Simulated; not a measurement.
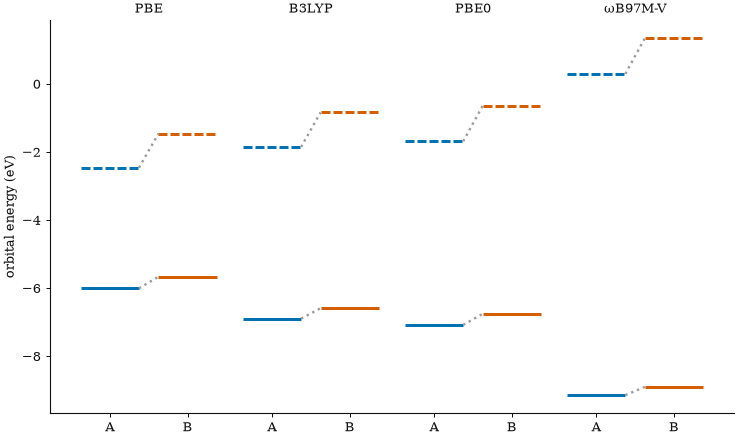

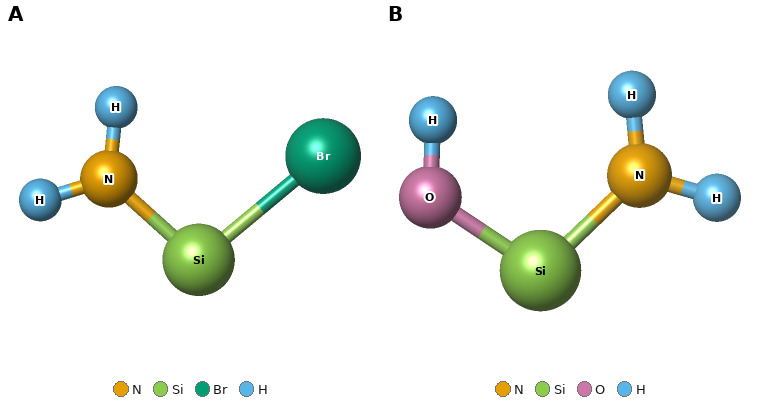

One change: A, SiNH₂Br (SMILES N[Si]Br), becomes B, SiNH₃O (SMILES N[Si]O). Br on Si is replaced by OH. HOMO (solid) and LUMO (dashed) computed in def2-TZVPP at PBE0-D4/def2-TZVP geometries, both minima by their frequencies, gas phase. Empty levels above zero depend strongly on the basis.

> What does the change do to HOMO and LUMO?

PBE: the HOMO rises by 0.34 eV, the LUMO rises by 1.00 eV, and the separation goes from 3.54 to 4.20 eV. B3LYP: the HOMO rises by 0.31 eV, the LUMO rises by 1.01 eV, and the separation goes from 5.04 to 5.75 eV. PBE0: the HOMO rises by 0.33 eV, the LUMO rises by 1.05 eV, and the separation goes from 5.39 to 6.11 eV. ωB97M-V: the HOMO rises by 0.24 eV, the LUMO rises by 1.05 eV, and the separation goes from 9.44 to 10.24 eV.

> Do the functionals agree on the effect?

They agree on the direction for both levels; the HOMO shift lies between 0.24 and 0.34 eV and the LUMO shift between 1.00 and 1.05 eV, while the separations themselves differ by up to 6.0 eV between functionals.
